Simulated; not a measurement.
# NaCa: a trial structure relaxed, part 2 of 4

Where does NaCa go from the start given, caesium chloride type (Pm-3m, No. 221)?

DFT PBE, scalar-relativistic, plane waves, PAW.

**3. A loose first relaxation**

File input.yaml:

```yaml
crystal:
  lattice:
    - [3.6899537297, 0.0, 0.0]
    - [0.0, 3.6899537297, 0.0]
    - [0.0, 0.0, 3.6899537297]
  atoms:
    - { symbol: Na, position: [0.0, 0.0, 0.0] }
    - { symbol: Ca, position: [0.5, 0.5, 0.5] }
basis:
  ecutwfc: 420
kpoints:
  mp_grid: { grid: [6, 6, 6] }
hamiltonian:
  xc: pbe
scf:
  occupations: { method: gaussian, width: 0.1 }
  lower_state_search: "off"
output:
  forces: true
  stress: true
  eigenvalues: true
relax:
  adjacent_minimum: "off"
  f_tol: 0.04
  max_steps: 70
  cell: { stress_tol: 0.4 }
```

The run is started by

```sh
$ dft run input.yaml --threads 1 --pin off --max-ram 2560MiB --backend cpu --events-out ev --progress --plain --runs-dir out
```

Output:

```text
Warning: RAYON_NUM_THREADS=1 ignored (pool sized by the plan → 1); use --threads N
Engine: dft, aarch64-unknown-linux-gnu
Pseudopotentials: kind: paw
Pseudopotential: Na, paw, valence charge 9, recommended cutoff 420 eV (normal), Na.paw
Pseudopotential: Ca, paw, valence charge 10, recommended cutoff 420 eV (normal), Ca.paw
Functional definition: PBE
  parameter kappa = 0.804
  parameter beta = 0.06672455060314922
  exchange = pbe_x(kappa = kappa, mu = beta*pi^2/3)
  correlation = pbe_c(beta = beta)
Crystal: 2 atoms, lattice volume = 50.242 Å³
Basis set: ecut = 420 eV, 1021 PW (Γ), exchange–correlation on 50×50×50 points (8 copies of the dense FFT grid, shifted against one another)
Bands: 14, of which v1, the nominal top of the filled ones, is band 10 counted from 1 (9 counted from 0)
Symmetry: 48 space group operations
Space group: Pm-3m (ITA 221), of the structure as read, at distance tolerance 3.7e-5 Å
k-points: 20 of 216
Non-local potential: Na, projectors of the file, l = 0: 3, l = 1: 2, l = 2: 1
Non-local potential: Ca, projectors of the file, l = 0: 3, l = 1: 2, l = 2: 2
PAW form: soft (Blöchl's): semilocal exchange-correlation on the pseudo side does not see the compensation charge
PAW one-centre angular grid: Na, 110 points (default); XC on 64 Gauss nodes
PAW one-centre angular grid: Ca, 110 points (default); XC on 64 Gauss nodes
Initial density: superposition of atomic densities (neutral atoms: chi_scale 0, normalization atom), corrected by the library's trained network
Initial wavefunctions: pseudopotential atomic-orbital guess
Functional: x = pbe(κ = 0.804, μ = 0.2195149727645171), c = pbe(β = 0.06672455060314922)
SCF iter   1: F=—  HF=-3302.352954 eV  |F-HF|=—  |Δ(HF+E_count)|=         —  Δρ=1.24e-3  dr2=7.70e-4  ethr=1.77e-3  ⟨swp⟩=6.2  Hψ=1700  notcnv=0
preconditioner: auto → none  [insulator: Δε(μ)=0.195 eV  Ē_g=3.637 eV  σ=0.100 eV  W_gap=0.58  n_scr=6 (ndim 8)  ℏωp=9.1 eV  f_vac=0.000  D(μ)=2.28/eV (n_scr^D=18)  ε∞_Penn≈7.2]
SCF iter   2: F=—  HF=-3302.352962 eV  |F-HF|=—  |Δ(HF+E_count)|=   8.38e-6  Δρ=6.31e-4  dr2=1.78e-4  ethr=4.05e-6  ⟨swp⟩=2.2  Hψ=553  notcnv=0
SCF iter   3: F=—  HF=-3302.352990 eV  |F-HF|=—  |Δ(HF+E_count)|=   2.79e-5  Δρ=1.54e-4  dr2=8.98e-6  ethr=9.37e-7  ⟨swp⟩=2.2  Hψ=430  notcnv=0
SCF iter   4: F=—  HF=-3302.353083 eV  |F-HF|=—  |Δ(HF+E_count)|=   9.30e-5  Δρ=2.06e-5  dr2=1.09e-7  ethr=4.73e-8  ⟨swp⟩=2.0  Hψ=469  notcnv=0
iter 5 did not close the SCF: its close was put off for the readings that it lacked (scf_convergence_deferred on its scf_iter line)
SCF iter   5: F=-3302.353083 eV  HF=-3302.353083 eV  |F-HF|=2.31e-9  |Δ(HF+E_count)|=   7.48e-8  Δρ=4.42e-6  dr2=5.93e-9  ethr=5.76e-10  ⟨swp⟩=2.0  Hψ=456  notcnv=0
SCF iter   6: F=-3302.353083 eV  HF=-3302.353083 eV  |F-HF|=3.58e-10  |Δ(HF+E_count)|=   3.55e-9  Δρ=1.12e-6  dr2=3.69e-10  ethr=3.12e-11  ⟨swp⟩=1.8  Hψ=904  notcnv=0
SCF 1 converged in 6 iterations: F = -3302.353083 eV  dr2 = 3.69e-10
relax step   1: F+E_penalty+E_count = -3302.35308317 eV  Δ(F+E_penalty+E_count) = +0.000e0 eV  max|allowed force component| = 6.311e-29 eV/Å  Δτ_max = 0.0000 Å  P = +12.589 GPa  Ω = 50.242 Å³  (6 SCF iters, dr2 threshold 1.00e-7 eV, accepted)
Crystal: 2 atoms, lattice volume = 57.953 Å³
Basis set: ecut = 420 eV, 1141 PW (Γ), exchange–correlation on 50×50×50 points (8 copies of the dense FFT grid, shifted against one another)
Initial density: handed on by an earlier stage of this run
Initial wavefunctions: those handed on with the density
iter 1 solved again at ethr=3.79e-5 eV; its pass at ethr=3.10e-3 eV (dr2=7.20e-3 eV) is discarded
SCF iter   1: F=—  HF=-3302.803335 eV  |F-HF|=—  |Δ(HF+E_count)|=         —  Δρ=2.18e-3  dr2=7.13e-3  ethr=3.79e-5  ⟨swp⟩=1.1  Hψ=1816  notcnv=0
preconditioner: auto → none  [metal: Δε(μ)=0.022 eV  Ē_g=3.440 eV  σ=0.100 eV  W_gap=0.12  n_scr=6 (ndim 8)  ℏωp=8.4 eV  f_vac=0.000  D(μ)=2.19/eV (n_scr^D=18)]
SCF iter   2: F=—  HF=-3302.800006 eV  |F-HF|=—  |Δ(HF+E_count)|=   3.33e-3  Δρ=1.13e-3  dr2=6.40e-4  ethr=3.75e-5  ⟨swp⟩=3.0  Hψ=503  notcnv=0
SCF iter   3: F=—  HF=-3302.799810 eV  |F-HF|=—  |Δ(HF+E_count)|=   1.95e-4  Δρ=3.13e-4  dr2=4.70e-5  ethr=3.37e-6  ⟨swp⟩=1.9  Hψ=316  notcnv=0
SCF iter   4: F=—  HF=-3302.799950 eV  |F-HF|=—  |Δ(HF+E_count)|=   1.39e-4  Δρ=6.26e-5  dr2=1.73e-6  ethr=2.47e-7  ⟨swp⟩=1.9  Hψ=308  notcnv=0
SCF iter   5: F=-3302.799951 eV  HF=-3302.799951 eV  |F-HF|=6.46e-9  |Δ(HF+E_count)|=   1.11e-6  Δρ=5.35e-6  dr2=1.33e-8  ethr=1.05e-9  ⟨swp⟩=5.4  Hψ=1158  notcnv=0
SCF 2 converged in 5 iterations: F = -3302.799951 eV  dr2 = 1.33e-8
relax step   2: F+E_penalty+E_count = -3302.79995099 eV  Δ(F+E_penalty+E_count) = -4.469e-1 eV  max|allowed force component| = 8.908e-30 eV/Å  Δτ_max = 0.0000 Å  P = +6.537 GPa  Ω = 57.953 Å³  energy of the carried Pulay correction = -3.097e-4 eV  (5 SCF iters, dr2 threshold 2.00e-7 eV, accepted)
Crystal: 2 atoms, lattice volume = 66.417 Å³
Basis set: ecut = 420 eV, 1309 PW (Γ), exchange–correlation on 50×50×50 points (8 copies of the dense FFT grid, shifted against one another)
iter 1 solved again at ethr=2.41e-5 eV; its pass at ethr=3.10e-3 eV (dr2=4.59e-3 eV) is discarded
SCF iter   1: F=—  HF=-3303.035122 eV  |F-HF|=—  |Δ(HF+E_count)|=         —  Δρ=1.64e-3  dr2=4.49e-3  ethr=2.41e-5  ⟨swp⟩=1.2  Hψ=1800  notcnv=0
preconditioner: auto → Kerker (q_TF=auto, 2.215 Å⁻¹)  [metal: Δε(μ)=0.038 eV  Ē_g=3.249 eV  σ=0.100 eV  W_gap=0.21  n_scr=18 (ndim 8)  ℏωp=7.9 eV  f_vac=0.000  D(μ)=2.18/eV (n_scr^D=18)]
SCF iter   2: F=—  HF=-3303.034116 eV  |F-HF|=—  |Δ(HF+E_count)|=   1.01e-3  Δρ=1.17e-3  dr2=2.21e-3  ethr=2.36e-5  ⟨swp⟩=1.4  Hψ=290  notcnv=0
SCF iter   3: F=—  HF=-3303.033250 eV  |F-HF|=—  |Δ(HF+E_count)|=   8.66e-4  Δρ=2.21e-4  dr2=8.84e-5  ethr=1.16e-5  ⟨swp⟩=1.9  Hψ=309  notcnv=0
SCF iter   4: F=—  HF=-3303.033059 eV  |F-HF|=—  |Δ(HF+E_count)|=   1.91e-4  Δρ=8.68e-5  dr2=4.86e-6  ethr=4.65e-7  ⟨swp⟩=2.1  Hψ=426  notcnv=0
SCF iter   5: F=—  HF=-3303.033058 eV  |F-HF|=—  |Δ(HF+E_count)|=   2.82e-7  Δρ=3.05e-5  dr2=8.10e-7  ethr=2.56e-8  ⟨swp⟩=2.0  Hψ=380  notcnv=0
SCF iter   6: F=-3303.033059 eV  HF=-3303.033059 eV  |F-HF|=1.50e-8  |Δ(HF+E_count)|=   8.71e-8  Δρ=6.34e-6  dr2=3.12e-8  ethr=1.05e-9  ⟨swp⟩=5.0  Hψ=1254  notcnv=0
SCF 3 converged in 6 iterations: F = -3303.033059 eV  dr2 = 3.12e-8
relax step   3: F+E_penalty+E_count = -3303.03305852 eV  Δ(F+E_penalty+E_count) = -2.331e-1 eV  max|allowed force component| = 8.530e-30 eV/Å  Δτ_max = 0.0000 Å  P = +2.619 GPa  Ω = 66.417 Å³  energy of the carried Pulay correction = -6.029e-4 eV  (6 SCF iters, dr2 threshold 2.00e-7 eV, accepted)
Crystal: 2 atoms, lattice volume = 73.580 Å³
Basis set: ecut = 420 eV, 1419 PW (Γ), exchange–correlation on 50×50×50 points (8 copies of the dense FFT grid, shifted against one another)
iter 1 solved again at ethr=9.59e-6 eV; its pass at ethr=3.10e-3 eV (dr2=1.82e-3 eV) is discarded
SCF iter   1: F=—  HF=-3303.098534 eV  |F-HF|=—  |Δ(HF+E_count)|=         —  Δρ=1.07e-3  dr2=1.74e-3  ethr=9.59e-6  ⟨swp⟩=1.7  Hψ=1817  notcnv=0
preconditioner: auto → Kerker (q_TF=auto, 2.177 Å⁻¹)  [metal: Δε(μ)=0.053 eV  Ē_g=3.080 eV  σ=0.100 eV  W_gap=0.28  n_scr=18 (ndim 8)  ℏωp=7.5 eV  f_vac=0.000  D(μ)=2.00/eV (n_scr^D=18)]
SCF iter   2: F=—  HF=-3303.098196 eV  |F-HF|=—  |Δ(HF+E_count)|=   3.39e-4  Δρ=7.23e-4  dr2=8.32e-4  ethr=9.17e-6  ⟨swp⟩=1.4  Hψ=289  notcnv=0
SCF iter   3: F=—  HF=-3303.097916 eV  |F-HF|=—  |Δ(HF+E_count)|=   2.80e-4  Δρ=1.48e-4  dr2=3.83e-5  ethr=4.38e-6  ⟨swp⟩=1.9  Hψ=310  notcnv=0
SCF iter   4: F=—  HF=-3303.097412 eV  |F-HF|=—  |Δ(HF+E_count)|=   5.03e-4  Δρ=4.37e-5  dr2=1.62e-6  ethr=2.01e-7  ⟨swp⟩=2.2  Hψ=334  notcnv=0
SCF iter   5: F=—  HF=-3303.097412 eV  |F-HF|=—  |Δ(HF+E_count)|=   1.51e-7  Δρ=1.96e-5  dr2=2.61e-7  ethr=1.05e-9  ⟨swp⟩=5.2  Hψ=1279  notcnv=0
SCF iter   6: F=-3303.097412 eV  HF=-3303.097412 eV  |F-HF|=3.82e-9  |Δ(HF+E_count)|=   6.30e-8  Δρ=4.59e-6  dr2=2.03e-8  ethr=1.05e-9  ⟨swp⟩=3.8  Hψ=827  notcnv=0
SCF 4 converged in 6 iterations: F = -3303.097412 eV  dr2 = 2.03e-8
relax step   4: F+E_penalty+E_count = -3303.09741241 eV  Δ(F+E_penalty+E_count) = -6.435e-2 eV  max|allowed force component| = 3.172e-30 eV/Å  Δτ_max = 0.0000 Å  P = +0.377 GPa  Ω = 73.580 Å³  energy of the carried Pulay correction = -8.204e-4 eV  (6 SCF iters, dr2 threshold 2.00e-7 eV, accepted)
Basis set: ecut = 420 eV, 1419 PW (Γ), exchange–correlation on 60×60×60 points (8 copies of the dense FFT grid, shifted against one another)
Initial wavefunctions: pseudopotential atomic-orbital guess (no wavefunctions were taken with the density)
iter 1 solved again at ethr=8.21e-7 eV; its pass at ethr=3.10e-3 eV (dr2=1.56e-4 eV) is discarded
SCF iter   1: F=—  HF=-3303.105501 eV  |F-HF|=—  |Δ(HF+E_count)|=         —  Δρ=1.23e-3  dr2=1.07e-4  ethr=8.21e-7  ⟨swp⟩=2.2  Hψ=2386  notcnv=0
preconditioner: auto → Kerker (q_TF=auto, 2.177 Å⁻¹)  [metal: Δε(μ)=0.053 eV  Ē_g=3.052 eV  σ=0.100 eV  W_gap=0.28  n_scr=18 (ndim 8)  ℏωp=7.5 eV  f_vac=0.000  D(μ)=2.03/eV (n_scr^D=18)]
SCF iter   2: F=—  HF=-3303.111237 eV  |F-HF|=—  |Δ(HF+E_count)|=   5.74e-3  Δρ=5.58e-4  dr2=1.36e-5  ethr=5.62e-7  ⟨swp⟩=2.0  Hψ=461  notcnv=0
SCF iter   3: F=—  HF=-3303.112554 eV  |F-HF|=—  |Δ(HF+E_count)|=   1.32e-3  Δρ=1.80e-4  dr2=2.44e-6  ethr=7.13e-8  ⟨swp⟩=2.0  Hψ=467  notcnv=0
SCF iter   4: F=—  HF=-3303.112691 eV  |F-HF|=—  |Δ(HF+E_count)|=   1.37e-4  Δρ=1.29e-5  dr2=2.83e-7  ethr=1.28e-8  ⟨swp⟩=2.0  Hψ=467  notcnv=0
SCF iter   5: F=—  HF=-3303.112691 eV  |F-HF|=—  |Δ(HF+E_count)|=   3.98e-8  Δρ=3.40e-6  dr2=1.49e-8  ethr=1.49e-9  ⟨swp⟩=1.9  Hψ=315  notcnv=0
SCF iter   6: F=-3303.112691 eV  HF=-3303.112691 eV  |F-HF|=2.44e-10  |Δ(HF+E_count)|=   6.00e-9  Δρ=4.36e-7  dr2=2.03e-10  ethr=6.74e-12  ⟨swp⟩=3.0  Hψ=1004  notcnv=0
SCF 5 converged in 6 iterations: F = -3303.112691 eV  dr2 = 2.03e-10
relax step   5: F+E_penalty+E_count = -3303.11269094 eV  Δ(F+E_penalty+E_count) = -1.528e-2 eV  max|allowed force component| = 2.613e-30 eV/Å  Δτ_max = 0.0000 Å  P = +0.791 GPa  Ω = 73.580 Å³  stress off target by 7.91e-1 GPa  SCF on the basis re-selected at this cell (its energy is not comparable with the rows above)  (6 SCF iters)
basis re-selected at this cell: Δ(F+E_penalty+E_count) = -1.528e-2 eV, ΔP = +0.413 GPa vs the last step (what re-selecting the basis moved, of the pressure what is left beyond the Pulay correction that the steps carried, after the strain that the cell walked since its last selection, with what the two solves' SCF thresholds leave and, on support functions, any second-order correction that the steps lacked; it is no measure of the basis error at this ecutwfc). The dense FFT grid was sized anew with the basis: this SCF ran on 30×30×30 points, the steps before it on 25×25×25, so part of this shift can come from that change (see relax.cell in the input reference). This SCF's stress stands 7.91e-1 GPa from its target on what of the cell is left free (relax.cell.stress_tol is 4.00e-1 GPa) and its largest allowed force component is 2.61e-30 eV/Å (relax.f_tol is 4.00e-2 eV/Å): not within both, so this SCF does not close the relaxation
Crystal: 2 atoms, lattice volume = 76.885 Å³
Basis set: ecut = 420 eV, 1503 PW (Γ), exchange–correlation on 60×60×60 points (8 copies of the dense FFT grid, shifted against one another)
iter 1 solved again at ethr=1.28e-6 eV; its pass at ethr=3.10e-3 eV (dr2=2.44e-4 eV) is discarded
SCF iter   1: F=—  HF=-3303.122048 eV  |F-HF|=—  |Δ(HF+E_count)|=         —  Δρ=3.53e-4  dr2=2.27e-4  ethr=1.28e-6  ⟨swp⟩=2.3  Hψ=1836  notcnv=0
preconditioner: auto → Kerker (q_TF=auto, 2.161 Å⁻¹)  [metal: Δε(μ)=0.061 eV  Ē_g=2.994 eV  σ=0.100 eV  W_gap=0.31  n_scr=18 (ndim 8)  ℏωp=7.3 eV  f_vac=0.000  D(μ)=1.98/eV (n_scr^D=18)]
SCF iter   2: F=—  HF=-3303.122006 eV  |F-HF|=—  |Δ(HF+E_count)|=   4.20e-5  Δρ=2.44e-4  dr2=1.02e-4  ethr=1.19e-6  ⟨swp⟩=1.4  Hψ=290  notcnv=0
SCF iter   3: F=—  HF=-3303.121951 eV  |F-HF|=—  |Δ(HF+E_count)|=   5.50e-5  Δρ=5.02e-5  dr2=4.82e-6  ethr=5.39e-7  ⟨swp⟩=1.9  Hψ=310  notcnv=0
SCF iter   4: F=—  HF=-3303.121950 eV  |F-HF|=—  |Δ(HF+E_count)|=   1.41e-6  Δρ=1.86e-5  dr2=2.80e-7  ethr=2.53e-8  ⟨swp⟩=2.0  Hψ=429  notcnv=0
SCF iter   5: F=-3303.121950 eV  HF=-3303.121950 eV  |F-HF|=1.95e-10  |Δ(HF+E_count)|=   2.27e-8  Δρ=6.39e-6  dr2=4.87e-8  ethr=1.05e-9  ⟨swp⟩=4.1  Hψ=853  notcnv=0
SCF 6 converged in 5 iterations: F = -3303.121950 eV  dr2 = 4.87e-8
relax step   6: F+E_penalty+E_count = -3303.12194968 eV  Δ(F+E_penalty+E_count) = -9.259e-3 eV  max|allowed force component| = 4.688e-30 eV/Å  Δτ_max = 0.0000 Å  P = +0.142 GPa  Ω = 76.885 Å³  energy of the carried Pulay correction = -1.285e-4 eV  (5 SCF iters, dr2 threshold 2.00e-7 eV, accepted)
iter 1 solved again at ethr=3.13e-7 eV; its pass at ethr=3.10e-3 eV (dr2=5.94e-5 eV) is discarded
SCF iter   1: F=—  HF=-3303.121503 eV  |F-HF|=—  |Δ(HF+E_count)|=         —  Δρ=2.76e-4  dr2=1.52e-6  ethr=3.13e-7  ⟨swp⟩=2.5  Hψ=2416  notcnv=0
preconditioner: auto → Kerker (q_TF=auto, 2.161 Å⁻¹)  [metal: Δε(μ)=0.061 eV  Ē_g=2.985 eV  σ=0.100 eV  W_gap=0.31  n_scr=18 (ndim 8)  ℏωp=7.3 eV  f_vac=0.000  D(μ)=1.98/eV (n_scr^D=18)]
SCF iter   2: F=—  HF=-3303.121914 eV  |F-HF|=—  |Δ(HF+E_count)|=   4.11e-4  Δρ=1.40e-4  dr2=3.84e-7  ethr=7.98e-9  ⟨swp⟩=2.0  Hψ=467  notcnv=0
SCF iter   3: F=—  HF=-3303.122041 eV  |F-HF|=—  |Δ(HF+E_count)|=   1.27e-4  Δρ=5.33e-6  dr2=4.56e-9  ethr=2.02e-9  ⟨swp⟩=2.0  Hψ=467  notcnv=0
SCF iter   4: F=-3303.122041 eV  HF=-3303.122041 eV  |F-HF|=1.09e-9  |Δ(HF+E_count)|=   1.43e-7  Δρ=1.20e-6  dr2=1.04e-9  ethr=6.74e-12  ⟨swp⟩=4.7  Hψ=1011  notcnv=0
SCF 7 converged in 4 iterations: F = -3303.122041 eV  dr2 = 1.04e-9
relax step   7: F+E_penalty+E_count = -3303.12204085 eV  Δ(F+E_penalty+E_count) = -9.117e-5 eV  max|allowed force component| = 4.766e-31 eV/Å  Δτ_max = 0.0000 Å  P = +0.138 GPa  Ω = 76.885 Å³  stress off target by 1.38e-1 GPa  SCF on the basis re-selected at this cell (its energy is not comparable with the rows above)  (4 SCF iters)
basis re-selected at this cell: Δ(F+E_penalty+E_count) = -9.117e-5 eV, ΔP = -0.004 GPa vs the last step (what re-selecting the basis moved, of the pressure what is left beyond the Pulay correction that the steps carried, after the strain that the cell walked since its last selection, with what the two solves' SCF thresholds leave and, on support functions, any second-order correction that the steps lacked; it is no measure of the basis error at this ecutwfc). This SCF's stress stands 1.38e-1 GPa from its target on what of the cell is left free (relax.cell.stress_tol is 4.00e-1 GPa) and its largest allowed force component is 4.77e-31 eV/Å (relax.f_tol is 4.00e-2 eV/Å): within both
SCF converged after 4 iterations
Free energy (F): -3303.122041 eV
Harris-Foulkes:  -3303.122041 eV  (|F-HF|=1.09e-9)
Internal energy: -3303.112117 eV  (E = F + TS)
E sigma→0 (E₀):  -3303.117079 eV
Entropy (-TS):   -0.009924 eV (-4.962 meV/atom)
Fermi energy:    3.664801 eV
--- Per-component energies (eV) ---
  E_band       = -411.348635
  E_kinetic    = 395.299804
  E_local      = -2272.913566  (includes V_loc(G=0)·N_el)
  E_nonlocal   = 178.858168
  E_hartree    = 805.072440
  E_xc         = -174.137590
  E_vxc        = -218.509020  (∫ρ·V_xc dr)
  E_paw        = -1121.335410  (= ΣΔE_a)
  E_vpaw       = -104.227912  (= ΣTr[D̂ρ^β])
  E_aug_tail   = -0.000041  (compensation charges beyond the density's cutoff)
  E_ewald      = -1113.955922
  E_smearing   = -0.009924  (= −TS)
  E_closure    = -0.000000  (closes the sum)
  Σ components = -3303.122041   (vs F -3303.122041, Δ=0.00e0)
--- Forces (eV/Å), atoms counted from 1 ---
  atom   1  Na    -0.00000000     0.00000000    -0.00000000
  atom   2  Ca     0.00000000     0.00000000     0.00000000
  max |Σ_I F_I| component: 1.15e-30 eV/Å
--- Stress (GPa, compression-positive) ---
        0.137800       0.000000      -0.000000
        0.000000       0.137800       0.000000
       -0.000000       0.000000       0.137800
  P = ⅓ Tr σ = 0.1378 GPa (1.378 kbar)
--- Band table (eV; the first three rows and the last of 20) ---
  k-point 0: bands = ["-48.7363", "-38.8764", "-20.6624", "-20.6624", "-20.6624", "-19.8348", "-19.8348", "-19.8348", "-0.1406", "4.4869", "4.4869", "6.5443", "6.5443", "6.5443"]
  k-point 1: bands = ["-48.7362", "-38.8761", "-20.6635", "-20.6621", "-20.6621", "-19.8423", "-19.8345", "-19.8345", "0.1118", "4.2776", "4.5867", "6.2533", "6.2533", "6.5670"]
  k-point 2: bands = ["-48.7362", "-38.8754", "-20.6657", "-20.6614", "-20.6614", "-19.8573", "-19.8339", "-19.8339", "0.8397", "3.3303", "4.8120", "5.8671", "5.8671", "6.6134"]
  k-point 19: bands = ["-48.7360", "-38.8724", "-20.6657", "-20.6657", "-20.6657", "-19.8589", "-19.8589", "-19.8589", "4.0551", "4.0551", "4.0551", "5.8794", "5.8794", "5.8794"]
--- Relaxed structure (5 steps of the walk, 5 accepted, 2 SCFs on fresh bases) ---
  F+E_penalty+E_count = -3303.12204085 eV   max|allowed force component| = 4.766e-31 eV/Å   (the final SCF, on the basis selected at the relaxed cell)
  cell:  # Å, volume = 76.8847 Å³
    - [4.252195603799656, 1.0351873451081391e-33, 3.723464559148656e-33]
    - [8.024708101613411e-36, 4.252195603799656, 5.135813185032629e-34]
    - [1.1555579666323415e-33, 5.135813185032629e-34, 4.252195603799656]
  atoms:
    - { symbol: Na, position: [2.957653081211499e-34, -8.698979650714553e-36, -8.698979650700708e-36] }
    - { symbol: Ca, position: [0.5, 0.5, 0.5] }
```

Wall time 7.4 s (1 thread of Arm Neoverse V2, shared host); peak memory 0.3 GiB.

Relaxation path:

| step | E - E(step 1) (eV/cell) | largest force component (eV/Å) | pressure (GPa) | volume (Å³) |
| --- | --- | --- | --- | --- |
| 1 | 0.0000 | 0.0000 | 12.59 | 50.24 |
| 2 | -0.4469 | 0.0000 | 6.54 | 57.95 |
| 3 | -0.6800 | 0.0000 | 2.62 | 66.42 |
| 4 | -0.7443 | 0.0000 | 0.38 | 73.58 |
| 5 | -0.7596 | 0.0000 | 0.79 | 73.58 |
| 6 | -0.7689 | 0.0000 | 0.14 | 76.88 |
| 7 | -0.7690 | 0.0000 | 0.14 | 76.88 |

Step 1 is the start. Steps 5, 7 each repeat the geometry before them on a plane-wave basis chosen anew, so the energy can jump there without any move.

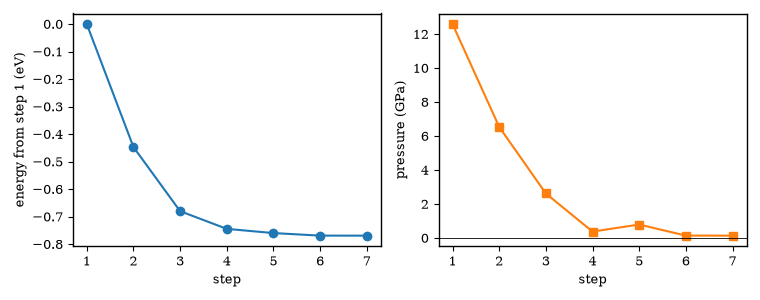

Energy and pressure along the relaxation.

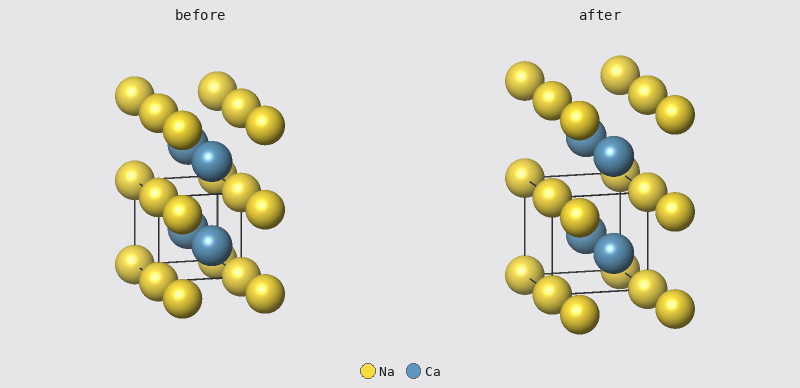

The structure before (left) and after (right) the relaxation, drawn at the same scale.

|  | before | after | change |
| --- | --- | --- | --- |
| a (Å) | 3.690 | 4.252 | +15.2 % |
| b (Å) | 3.690 | 4.252 | +15.2 % |
| c (Å) | 3.690 | 4.252 | +15.2 % |
| volume (Å³/atom) | 25.12 | 38.44 | +53.0 % |
| shortest distance (Å) | 3.196 | 3.683 | +15.2 % |
| space group (0.01 Å) | Pm-3m | Pm-3m | same |

Forces and stress were held to the start's 48 operations: a distortion of lower symmetry was not tested.

[end of part 2 of 4]
